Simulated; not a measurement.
# Sr3Ag: a trial structure relaxed

Aim: relax Sr3Ag from this start, BiF3 (D0_3) type (Fm-3m, No. 225), and see where it ends.

Computed with an electronic-structure code (DFT PBE, scalar-relativistic, plane waves, PAW, unless a step's input says otherwise).

**1. The system as given**

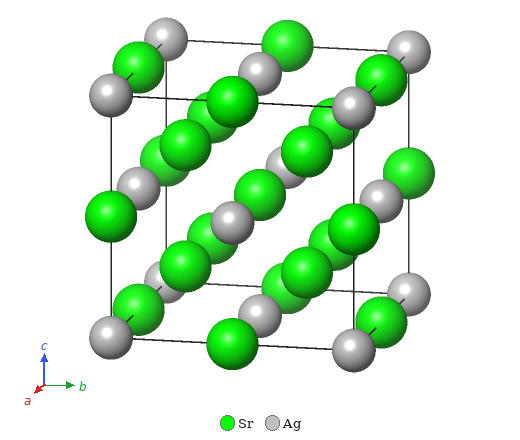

The starting structure, seen slightly off an axis (strontium green, silver light grey). Atoms on the faces are drawn again on the opposite ones. The cell drawn here is the conventional one.

As a file:

```xyz
4
Lattice="0.0000 4.4574 4.4574 4.4574 0.0000 4.4574 4.4574 4.4574 0.0000" Properties=species:S:1:pos:R:3 pbc="T T T"
Sr    4.4574    4.4574    4.4574
Sr    2.2287    2.2287    2.2287
Sr    6.6861    6.6861    6.6861
Ag    0.0000    0.0000    0.0000
```

**2. A first look at the start**

Input file input.yaml:

```yaml
crystal:
  lattice:
    - [0.0, 4.4574090389, 4.4574090389]
    - [4.4574090389, 0.0, 4.4574090389]
    - [4.4574090389, 4.4574090389, 0.0]
  atoms:
    - { symbol: Sr, position: [0.5, 0.5, 0.5] }
    - { symbol: Sr, position: [0.25, 0.25, 0.25] }
    - { symbol: Sr, position: [0.75, 0.75, 0.75] }
    - { symbol: Ag, position: [0.0, 0.0, 0.0] }
basis:
  ecutwfc: 420
kpoints:
  mp_grid: { grid: [4, 4, 4] }
hamiltonian:
  xc: pbe
scf:
  occupations: { method: gaussian, width: 0.1 }
  lower_state_search: "off"
output:
  forces: true
  stress: true
  eigenvalues: true
```

Run with:

```sh
$ dft run input.yaml --threads 1 --pin off --max-ram 2560MiB --backend cpu --events-out ev --progress --plain --runs-dir out
```

Log (excerpt; [...] marks lines left out):

```text
Warning: RAYON_NUM_THREADS=1 ignored (pool sized by the plan → 1); use --threads N
[...]
Pseudopotentials: kind: paw
Pseudopotential: Sr, paw, valence charge 10, recommended cutoff 420 eV (normal), Sr.paw
Pseudopotential: Ag, paw, valence charge 19, recommended cutoff 420 eV (normal), Ag.paw
Functional definition: PBE
[...]
Crystal: 4 atoms, lattice volume = 177.124 Å³
Basis set: ecut = 420 eV, 3479 PW (Γ), exchange–correlation on 90×90×90 points (8 copies of the dense FFT grid, shifted against one another)
Bands: 30, of which v1, the nominal top of the filled ones, is band 25 counted from 1 (24 counted from 0)
Symmetry: 48 space group operations
Space group: Fm-3m (ITA 225), of the structure as read, at distance tolerance 5.6e-5 Å
k-points: 8 of 64
[...]
SCF iter   1: F=—  HF=-18222.759040 eV  |F-HF|=—  |Δ(HF+E_count)|=         —  Δρ=1.24e-3  dr2=3.76e-3  ethr=1.77e-3  ⟨swp⟩=9.8  Hψ=1209  notcnv=0
[...]
SCF iter   7: F=-18222.764752 eV  HF=-18222.764752 eV  |F-HF|=9.09e-10  |Δ(HF+E_count)|=   2.41e-8  Δρ=1.35e-6  dr2=4.35e-9  ethr=2.04e-10  ⟨swp⟩=8.5  Hψ=1119  notcnv=0
[...]
SCF converged after 7 iterations
Free energy (F): -18222.764752 eV
[...]
E sigma→0 (E₀):  -18222.748114 eV
Entropy (-TS):   -0.033276 eV (-8.319 meV/atom)
Fermi energy:    6.390118 eV
[...]
--- Forces (eV/Å), atoms counted from 1 ---
  atom   1  Sr    -0.00000000     0.00000000     0.00000000
  atom   2  Sr    -0.00000000     0.00000000    -0.00000000
  atom   3  Sr    -0.00000000    -0.00000000    -0.00000000
  atom   4  Ag    -0.00000000     0.00000000     0.00000000
[...]
--- Stress (GPa, compression-positive) ---
       -0.990704      -0.000000      -0.000000
        0.000000      -0.990704       0.000000
        0.000000      -0.000000      -0.990704
  P = ⅓ Tr σ = -0.9907 GPa (-9.907 kbar)
--- Band table (eV; the first three rows and the last of 8) ---
[...]
```

Wall time 2.6 s (1 thread of Arm Neoverse V1, shared host); peak memory 0.38 GiB.

From the probe: pressure -1.0 GPa, largest force 0.00 eV/Å, gap on this mesh none (metal). By this gap the next run takes a mesh of 10×10×10.

**3. The relaxation**

input.yaml: that of step 2 with these lines changed.

```diff
@@ -13,3 +13,3 @@
 kpoints:
-  mp_grid: { grid: [4, 4, 4] }
+  mp_grid: { grid: [10, 10, 10] }
 hamiltonian:
@@ -18,3 +18,2 @@
   occupations: { method: gaussian, width: 0.1 }
-  lower_state_search: "off"
 output:
@@ -23 +22,6 @@
   eigenvalues: true
+relax:
+  adjacent_minimum: "off"
+  f_tol: 0.01
+  max_steps: 80
+  cell: { stress_tol: 0.05 }
```

Run with:

```sh
$ dft run input.yaml --threads 1 --pin off --max-ram 2560MiB --backend cpu --events-out ev --progress --plain --runs-dir out
```

Log:

```text
Warning: RAYON_NUM_THREADS=1 ignored (pool sized by the plan → 1); use --threads N
Engine: dft, aarch64-unknown-linux-gnu
Pseudopotentials: kind: paw
Pseudopotential: Sr, paw, valence charge 10, recommended cutoff 420 eV (normal), Sr.paw
Pseudopotential: Ag, paw, valence charge 19, recommended cutoff 420 eV (normal), Ag.paw
Functional definition: PBE
  parameter kappa = 0.804
  parameter beta = 0.06672455060314922
  exchange = pbe_x(kappa = kappa, mu = beta*pi^2/3)
  correlation = pbe_c(beta = beta)
Crystal: 4 atoms, lattice volume = 177.124 Å³
Basis set: ecut = 420 eV, 3479 PW (Γ), exchange–correlation on 90×90×90 points (8 copies of the dense FFT grid, shifted against one another)
Bands: 30, of which v1, the nominal top of the filled ones, is band 25 counted from 1 (24 counted from 0)
Symmetry: 48 space group operations
Space group: Fm-3m (ITA 225), of the structure as read, at distance tolerance 5.6e-5 Å
k-points: 47 of 1000
Non-local potential: Sr, projectors of the file, l = 0: 3, l = 1: 2, l = 2: 2
Non-local potential: Ag, projectors of the file, l = 0: 3, l = 1: 2, l = 2: 2, l = 3: 1
PAW form: soft (Blöchl's): semilocal exchange-correlation on the pseudo side does not see the compensation charge
PAW one-centre angular grid: Sr, 110 points (default); XC on 64 Gauss nodes
PAW one-centre angular grid: Ag, 590 points (default); XC on 64 Gauss nodes
Initial density: superposition of atomic densities (neutral atoms: chi_scale 0, normalization atom), corrected by the library's trained network
Initial wavefunctions: pseudopotential atomic-orbital guess
Functional: x = pbe(κ = 0.804, μ = 0.2195149727645171), c = pbe(β = 0.06672455060314922)
SCF iter   1: F=—  HF=-18222.800823 eV  |F-HF|=—  |Δ(HF+E_count)|=         —  Δρ=1.17e-3  dr2=3.29e-3  ethr=1.77e-3  ⟨swp⟩=9.7  Hψ=7206  notcnv=0
preconditioner: auto → Kerker (q_TF=auto, 2.202 Å⁻¹)  [metal: Δε(μ)=0.016 eV  Ē_g=3.784 eV  σ=0.100 eV  W_gap=0.09  n_scr=26 (ndim 8)  ℏωp=11.5 eV  f_vac=0.000  D(μ)=5.66/eV (n_scr^D=50)]
SCF iter   2: F=—  HF=-18222.807062 eV  |F-HF|=—  |Δ(HF+E_count)|=   6.24e-3  Δρ=7.02e-4  dr2=1.86e-3  ethr=6.72e-6  ⟨swp⟩=3.0  Hψ=3697  notcnv=0
SCF iter   3: F=—  HF=-18222.807072 eV  |F-HF|=—  |Δ(HF+E_count)|=   1.03e-5  Δρ=4.26e-4  dr2=5.78e-4  ethr=3.80e-6  ⟨swp⟩=2.0  Hψ=1778  notcnv=0  defer=3
SCF iter   4: F=—  HF=-18222.806961 eV  |F-HF|=—  |Δ(HF+E_count)|=   1.11e-4  Δρ=1.28e-4  dr2=4.12e-5  ethr=1.18e-6  ⟨swp⟩=2.8  Hψ=2598  notcnv=0  defer=2
SCF iter   5: F=—  HF=-18222.807066 eV  |F-HF|=—  |Δ(HF+E_count)|=   1.05e-4  Δρ=4.92e-5  dr2=7.40e-6  ethr=8.41e-8  ⟨swp⟩=2.0  Hψ=1621  notcnv=0  defer=2
SCF iter   6: F=—  HF=-18222.807065 eV  |F-HF|=—  |Δ(HF+E_count)|=   1.46e-6  Δρ=1.10e-5  dr2=2.66e-7  ethr=1.51e-8  ⟨swp⟩=2.2  Hψ=1965  notcnv=0  defer=2
SCF iter   7: F=-18222.807065 eV  HF=-18222.807065 eV  |F-HF|=4.76e-9  |Δ(HF+E_count)|=   7.79e-9  Δρ=2.04e-6  dr2=1.16e-8  ethr=2.04e-10  ⟨swp⟩=9.5  Hψ=6708  notcnv=0
SCF 1 converged in 7 iterations: F = -18222.807065 eV  dr2 = 1.16e-8
relax step   1: F+E_penalty+E_count = -18222.80706452 eV  Δ(F+E_penalty+E_count) = +0.000e0 eV  max|allowed force component| = 8.095e-18 eV/Å  Δτ_max = 0.0000 Å  P = -0.873 GPa  Ω = 177.124 Å³  (7 SCF iters, dr2 threshold 1.00e-7 eV, accepted)
Crystal: 4 atoms, lattice volume = 172.586 Å³
Basis set: ecut = 420 eV, 3383 PW (Γ), exchange–correlation on 90×90×90 points (8 copies of the dense FFT grid, shifted against one another)
Initial density: handed on by an earlier stage of this run
Initial wavefunctions: those handed on with the density
iter 1 solved again at ethr=3.82e-5 eV; its pass at ethr=3.10e-3 eV (dr2=1.87e-2 eV) is discarded
SCF iter   1: F=—  HF=-18222.832743 eV  |F-HF|=—  |Δ(HF+E_count)|=         —  Δρ=2.28e-3  dr2=1.87e-2  ethr=3.82e-5  ⟨swp⟩=1.7  Hψ=7096  notcnv=0
preconditioner: auto → Kerker (q_TF=auto, 2.212 Å⁻¹)  [metal: Δε(μ)=0.005 eV  Ē_g=3.705 eV  σ=0.100 eV  W_gap=0.03  n_scr=26 (ndim 8)  ℏωp=11.7 eV  f_vac=0.000  D(μ)=5.79/eV (n_scr^D=58)]
SCF iter   2: F=—  HF=-18222.828841 eV  |F-HF|=—  |Δ(HF+E_count)|=   3.90e-3  Δρ=8.30e-4  dr2=2.01e-3  ethr=3.81e-5  ⟨swp⟩=2.0  Hψ=1713  notcnv=0
SCF iter   3: F=—  HF=-18222.828398 eV  |F-HF|=—  |Δ(HF+E_count)|=   4.43e-4  Δρ=4.05e-4  dr2=6.96e-4  ethr=4.11e-6  ⟨swp⟩=2.0  Hψ=1565  notcnv=0
SCF iter   4: F=—  HF=-18222.828220 eV  |F-HF|=—  |Δ(HF+E_count)|=   1.78e-4  Δρ=8.15e-5  dr2=1.26e-5  ethr=1.42e-6  ⟨swp⟩=2.0  Hψ=1811  notcnv=0
SCF iter   5: F=—  HF=-18222.828324 eV  |F-HF|=—  |Δ(HF+E_count)|=   1.04e-4  Δρ=2.24e-5  dr2=8.17e-7  ethr=2.56e-8  ⟨swp⟩=2.4  Hψ=2607  notcnv=0
SCF iter   6: F=-18222.828324 eV  HF=-18222.828324 eV  |F-HF|=1.68e-8  |Δ(HF+E_count)|=   1.52e-7  Δρ=3.05e-6  dr2=3.60e-8  ethr=8.16e-10  ⟨swp⟩=7.5  Hψ=6875  notcnv=0
SCF 2 converged in 6 iterations: F = -18222.828324 eV  dr2 = 3.60e-8
relax step   2: F+E_penalty+E_count = -18222.82832399 eV  Δ(F+E_penalty+E_count) = -2.126e-2 eV  max|allowed force component| = 2.891e-17 eV/Å  Δτ_max = 0.0000 Å  P = -0.603 GPa  Ω = 172.586 Å³  energy of the carried Pulay correction = +2.570e-4 eV  (6 SCF iters, dr2 threshold 4.00e-7 eV, accepted)
Crystal: 4 atoms, lattice volume = 163.249 Å³
Basis set: ecut = 420 eV, 3143 PW (Γ), exchange–correlation on 90×90×90 points (8 copies of the dense FFT grid, shifted against one another)
iter 1 solved again at ethr=1.84e-4 eV; its pass at ethr=3.10e-3 eV (dr2=9.02e-2 eV) is discarded
SCF iter   1: F=—  HF=-18222.866403 eV  |F-HF|=—  |Δ(HF+E_count)|=         —  Δρ=5.27e-3  dr2=9.26e-2  ethr=1.84e-4  ⟨swp⟩=1.0  Hψ=7359  notcnv=0
preconditioner: auto → Kerker (q_TF=auto, 2.232 Å⁻¹)  [metal: Δε(μ)=0.004 eV  Ē_g=3.674 eV  σ=0.100 eV  W_gap=0.02  n_scr=26 (ndim 8)  ℏωp=12.0 eV  f_vac=0.000  D(μ)=5.81/eV (n_scr^D=58)]
SCF iter   2: F=—  HF=-18222.847511 eV  |F-HF|=—  |Δ(HF+E_count)|=   1.89e-2  Δρ=1.88e-3  dr2=8.83e-3  ethr=1.84e-4  ⟨swp⟩=2.0  Hψ=1711  notcnv=0
SCF iter   3: F=—  HF=-18222.845601 eV  |F-HF|=—  |Δ(HF+E_count)|=   1.91e-3  Δρ=9.34e-4  dr2=3.25e-3  ethr=1.80e-5  ⟨swp⟩=1.6  Hψ=1826  notcnv=0
SCF iter   4: F=—  HF=-18222.844782 eV  |F-HF|=—  |Δ(HF+E_count)|=   8.19e-4  Δρ=1.52e-4  dr2=3.96e-5  ethr=6.64e-6  ⟨swp⟩=2.0  Hψ=1791  notcnv=0  defer=7
SCF iter   5: F=—  HF=-18222.844887 eV  |F-HF|=—  |Δ(HF+E_count)|=   1.04e-4  Δρ=3.44e-5  dr2=2.25e-6  ethr=8.09e-8  ⟨swp⟩=2.5  Hψ=2613  notcnv=0  defer=7
SCF iter   6: F=-18222.844887 eV  HF=-18222.844888 eV  |F-HF|=4.94e-8  |Δ(HF+E_count)|=   8.59e-7  Δρ=6.72e-6  dr2=1.18e-7  ethr=8.16e-10  ⟨swp⟩=9.7  Hψ=7183  notcnv=0
SCF 3 converged in 6 iterations: F = -18222.844887 eV  dr2 = 1.18e-7
relax step   3: F+E_penalty+E_count = -18222.84488746 eV  Δ(F+E_penalty+E_count) = -1.656e-2 eV  max|allowed force component| = 5.435e-17 eV/Å  Δτ_max = 0.0000 Å  P = +0.086 GPa  Ω = 163.249 Å³  energy of the carried Pulay correction = +8.074e-4 eV  (6 SCF iters, dr2 threshold 4.00e-7 eV, accepted)
Crystal: 4 atoms, lattice volume = 164.248 Å³
Basis set: ecut = 420 eV, 3215 PW (Γ), exchange–correlation on 90×90×90 points (8 copies of the dense FFT grid, shifted against one another)
iter 1 solved again at ethr=1.54e-6 eV; its pass at ethr=3.10e-3 eV (dr2=7.54e-4 eV) is discarded
SCF iter   1: F=—  HF=-18222.845270 eV  |F-HF|=—  |Δ(HF+E_count)|=         —  Δρ=5.76e-4  dr2=1.13e-3  ethr=1.54e-6  ⟨swp⟩=2.1  Hψ=7311  notcnv=0
eigensolver tolerance schedule calibrated: the retry pair's looser diagonalisation under-reported the residual by θ = 0.33 (0.10/decade); ethr = c·dr2/N_el runs at the constant in force after the calibration composes with the one it found (an armed cap, an earlier calibration), c = 1.0e-1
preconditioner: auto → Kerker (q_TF=auto, 2.230 Å⁻¹)  [metal: Δε(μ)=0.000 eV  Ē_g=3.904 eV  σ=0.100 eV  W_gap=0.00  n_scr=26 (ndim 8)  ℏωp=11.9 eV  f_vac=0.000  D(μ)=5.82/eV (n_scr^D=58)]
SCF iter   2: F=—  HF=-18222.845038 eV  |F-HF|=—  |Δ(HF+E_count)|=   2.33e-4  Δρ=2.12e-4  dr2=1.20e-4  ethr=1.54e-6  ⟨swp⟩=2.0  Hψ=1738  notcnv=0
SCF iter   3: F=—  HF=-18222.845007 eV  |F-HF|=—  |Δ(HF+E_count)|=   3.02e-5  Δρ=1.00e-4  dr2=4.25e-5  ethr=2.44e-7  ⟨swp⟩=2.0  Hψ=2271  notcnv=0
SCF iter   4: F=—  HF=-18222.844998 eV  |F-HF|=—  |Δ(HF+E_count)|=   9.54e-6  Δρ=2.50e-5  dr2=1.00e-6  ethr=8.63e-8  ⟨swp⟩=2.0  Hψ=1812  notcnv=0
SCF iter   5: F=—  HF=-18222.845103 eV  |F-HF|=—  |Δ(HF+E_count)|=   1.05e-4  Δρ=7.55e-6  dr2=8.05e-8  ethr=2.03e-9  ⟨swp⟩=2.0  Hψ=2587  notcnv=0
SCF iter   6: F=-18222.845103 eV  HF=-18222.845103 eV  |F-HF|=3.71e-10  |Δ(HF+E_count)|=   1.27e-9  Δρ=8.20e-7  dr2=1.54e-9  ethr=3.77e-11  ⟨swp⟩=6.9  Hψ=6413  notcnv=0
SCF 4 converged in 6 iterations: F = -18222.845103 eV  dr2 = 1.54e-9
relax step   4: F+E_penalty+E_count = -18222.84510326 eV  Δ(F+E_penalty+E_count) = -2.158e-4 eV  max|allowed force component| = 4.973e-17 eV/Å  Δτ_max = 0.0000 Å  P = +0.003 GPa  Ω = 164.248 Å³  energy of the carried Pulay correction = +7.471e-4 eV  (6 SCF iters, dr2 threshold 1.86e-8 eV, accepted)
Initial wavefunctions: pseudopotential atomic-orbital guess (no wavefunctions were taken with the density)
iter 1 solved again at ethr=4.90e-7 eV; its pass at ethr=3.10e-3 eV (dr2=2.40e-4 eV) is discarded
SCF iter   1: F=—  HF=-18222.844203 eV  |F-HF|=—  |Δ(HF+E_count)|=         —  Δρ=7.99e-5  dr2=1.79e-6  ethr=4.90e-7  ⟨swp⟩=4.2  Hψ=11605  notcnv=0
preconditioner: auto → Kerker (q_TF=auto, 2.230 Å⁻¹)  [metal: Δε(μ)=0.004 eV  Ē_g=3.875 eV  σ=0.100 eV  W_gap=0.03  n_scr=26 (ndim 8)  ℏωp=11.9 eV  f_vac=0.000  D(μ)=5.82/eV (n_scr^D=58)]
SCF iter   2: F=—  HF=-18222.844312 eV  |F-HF|=—  |Δ(HF+E_count)|=   1.09e-4  Δρ=3.91e-5  dr2=6.87e-7  ethr=3.65e-9  ⟨swp⟩=2.9  Hψ=2711  notcnv=0
SCF iter   3: F=—  HF=-18222.844313 eV  |F-HF|=—  |Δ(HF+E_count)|=   4.92e-7  Δρ=1.73e-5  dr2=8.63e-8  ethr=1.40e-9  ⟨swp⟩=2.0  Hψ=1708  notcnv=0
SCF iter   4: F=—  HF=-18222.844313 eV  |F-HF|=—  |Δ(HF+E_count)|=   1.36e-7  Δρ=1.12e-6  dr2=2.03e-9  ethr=1.76e-10  ⟨swp⟩=2.0  Hψ=1988  notcnv=0
SCF iter   5: F=—  HF=-18222.844313 eV  |F-HF|=—  |Δ(HF+E_count)|=  9.82e-11  Δρ=2.50e-7  dr2=1.10e-10  ethr=4.15e-12  ⟨swp⟩=2.0  Hψ=2359  notcnv=0
SCF iter   6: F=-18222.844313 eV  HF=-18222.844313 eV  |F-HF|=1.09e-11  |Δ(HF+E_count)|=  7.28e-12  Δρ=3.67e-8  dr2=5.76e-12  ethr=1.00e-12  ⟨swp⟩=5.3  Hψ=4986  notcnv=0
SCF 5 converged in 6 iterations: F = -18222.844313 eV  dr2 = 5.76e-12
relax step   5: F+E_penalty+E_count = -18222.84431287 eV  Δ(F+E_penalty+E_count) = +7.904e-4 eV  max|allowed force component| = 4.857e-17 eV/Å  Δτ_max = 0.0000 Å  P = +0.003 GPa  Ω = 164.248 Å³  stress off target by 3.41e-3 GPa  SCF on the basis re-selected at this cell (its energy is not comparable with the rows above)  (6 SCF iters)
basis re-selected at this cell: Δ(F+E_penalty+E_count) = +7.904e-4 eV, ΔP = +0.001 GPa vs the last step (what re-selecting the basis moved, of the pressure what is left beyond the Pulay correction that the steps carried, after the strain that the cell walked since its last selection, with what the two solves' SCF thresholds leave and, on support functions, any second-order correction that the steps lacked; it is no measure of the basis error at this ecutwfc). This SCF's stress stands 3.41e-3 GPa from its target on what of the cell is left free (relax.cell.stress_tol is 5.00e-2 GPa) and its largest allowed force component is 4.86e-17 eV/Å (relax.f_tol is 1.00e-2 eV/Å): within both
SCF converged after 6 iterations
Free energy (F): -18222.844313 eV
Harris-Foulkes:  -18222.844313 eV  (|F-HF|=1.09e-11)
Internal energy: -18222.815225 eV  (E = F + TS)
E sigma→0 (E₀):  -18222.829769 eV
Entropy (-TS):   -0.029088 eV (-7.272 meV/atom)
Fermi energy:    6.965934 eV
--- Per-component energies (eV) ---
  E_band       = -771.771516
  E_kinetic    = 1253.777846
  E_local      = -5884.964142  (includes V_loc(G=0)·N_el)
  E_nonlocal   = 688.635643
  E_hartree    = 2209.311724
  E_xc         = -699.270829
  E_vxc        = -713.488444  (∫ρ·V_xc dr)
  E_paw        = -11986.476513  (= ΣΔE_a)
  E_vpaw       = -534.356165  (= ΣTr[D̂ρ^β])
  E_aug_tail   = 0.000309  (compensation charges beyond the density's cutoff)
  E_ewald      = -3803.829262
  E_smearing   = -0.029088  (= −TS)
  E_closure    = 0.000000  (closes the sum)
  Σ components = -18222.844313   (vs F -18222.844313, Δ=0.00e0)
--- Forces (eV/Å), atoms counted from 1 ---
  atom   1  Sr     0.00000000     0.00000000    -0.00000000
  atom   2  Sr     0.00000000     0.00000000     0.00000000
  atom   3  Sr    -0.00000000    -0.00000000    -0.00000000
  atom   4  Ag    -0.00000000     0.00000000     0.00000000
  max |Σ_I F_I| component: 6.94e-18 eV/Å
--- Stress (GPa, compression-positive) ---
        0.003412       0.000000       0.000000
        0.000000       0.003412       0.000000
        0.000000       0.000000       0.003412
  P = ⅓ Tr σ = 0.0034 GPa (0.034 kbar)
--- Band table (eV; the first three rows and the last of 47) ---
  k-point 0: bands = ["-84.6269", "-48.0974", "-48.0974", "-48.0974", "-29.6157", "-29.3667", "-29.3602", "-11.6855", "-11.6855", "-11.6855", "-11.4114", "-11.4114", "-11.4114", "-11.2919", "-11.2919", "-11.2919", "2.7501", "3.0402", "3.0402", "3.0455", "3.0455", "3.0455", "7.1795", "7.1795", "7.1795", "7.3304", "7.3304", "8.1489", "8.1489", "8.1489"]
  k-point 1: bands = ["-84.6269", "-48.0974", "-48.0974", "-48.0974", "-29.6154", "-29.3668", "-29.3605", "-11.6880", "-11.6880", "-11.6872", "-11.4079", "-11.4079", "-11.4029", "-11.2993", "-11.2928", "-11.2928", "2.8271", "3.0429", "3.0429", "3.0433", "3.0462", "3.0462", "6.9259", "7.0892", "7.0892", "7.4745", "7.4745", "8.0502", "8.1381", "8.1381"]
  k-point 2: bands = ["-84.6269", "-48.0974", "-48.0974", "-48.0974", "-29.6145", "-29.3669", "-29.3613", "-11.6943", "-11.6943", "-11.6902", "-11.3990", "-11.3990", "-11.3819", "-11.3192", "-11.2954", "-11.2954", "3.0031", "3.0459", "3.0459", "3.0523", "3.0523", "3.0880", "6.4037", "7.0050", "7.0050", "7.7030", "7.7030", "7.8373", "8.1188", "8.1188"]
  k-point 46: bands = ["-84.6269", "-48.0974", "-48.0974", "-48.0974", "-29.6111", "-29.3664", "-29.3653", "-11.7411", "-11.7075", "-11.6780", "-11.4265", "-11.3275", "-11.3252", "-11.3247", "-11.3216", "-11.3212", "3.0048", "3.0302", "3.0304", "3.0600", "3.0806", "4.6348", "5.5700", "5.9588", "6.0307", "7.6463", "7.9050", "8.0071", "8.4713", "8.7390"]
--- Relaxed structure (4 steps of the walk, 4 accepted, 1 SCFs on fresh bases) ---
  F+E_penalty+E_count = -18222.84431287 eV   max|allowed force component| = 4.857e-17 eV/Å   (the final SCF, on the basis selected at the relaxed cell)
  cell:  # Å, volume = 164.2476 Å³
    - [1.1369048746948322e-33, 4.346666598349139, 4.346666598349139]
    - [4.346666598349139, -1.7037649220495e-34, 4.346666598349139]
    - [4.346666598349139, 4.346666598349139, 5.573063160979567e-35]
  atoms:
    - { symbol: Sr, position: [0.5, 0.5, 0.5] }
    - { symbol: Sr, position: [0.25, 0.25, 0.25] }
    - { symbol: Sr, position: [0.75, 0.75, 0.75] }
    - { symbol: Ag, position: [-2.315927159982773e-34, 1.9367373371166517e-34, 1.536168859548879e-34] }
```

It took 62 s on 1 thread of Arm Neoverse V1, shared host; peak memory 0.52 GiB.

Relaxation path:

```
step  E - E(step 1) (eV/cell)  largest force component (eV/Å)  pressure (GPa)  volume (Å³)
   1                   0.0000                          0.0000           -0.87       177.12
   2                  -0.0213                          0.0000           -0.60       172.59
   3                  -0.0378                          0.0000            0.09       163.25
   4                  -0.0380                          0.0000            0.00       164.25
   5                  -0.0372                          0.0000            0.00       164.25
```

Step 1 is the start. Step 5 repeats the geometry before it on a plane-wave basis chosen anew for that cell, so its energy need not be comparable with the rows above.

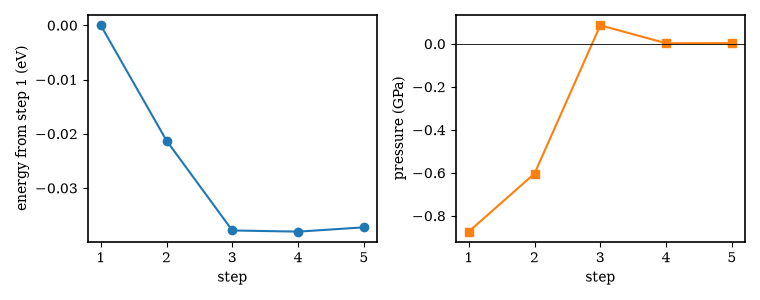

Energy and pressure along the relaxation.

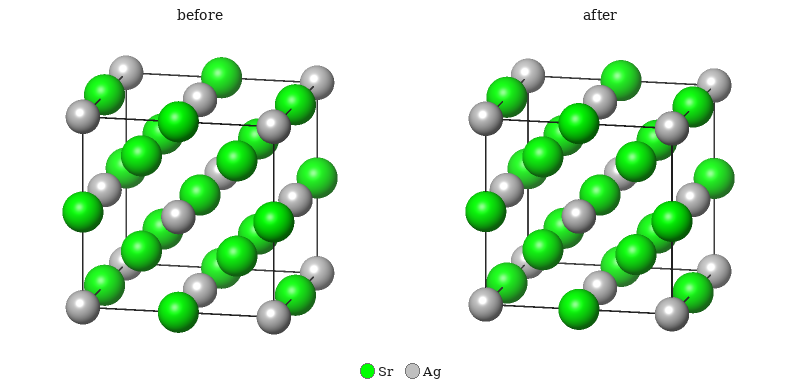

Before and after, at one scale.

Lengths and angles in the start's conventional setting:

|  | before | after | change |
| --- | --- | --- | --- |
| a (Å) | 8.915 | 8.693 | -2.5 % |
| b (Å) | 8.915 | 8.693 | -2.5 % |
| c (Å) | 8.915 | 8.693 | -2.5 % |
| volume (Å³/atom) | 44.28 | 41.06 | -7.3 % |
| shortest distance (Å) | 3.860 | 3.764 | -2.5 % |
| space group (0.01 Å) | Fm-3m | Fm-3m | same |

Forces and stress were held to the start's 48 operations: a distortion of lower symmetry was not tested.

(Continued in part 2 of 2.)
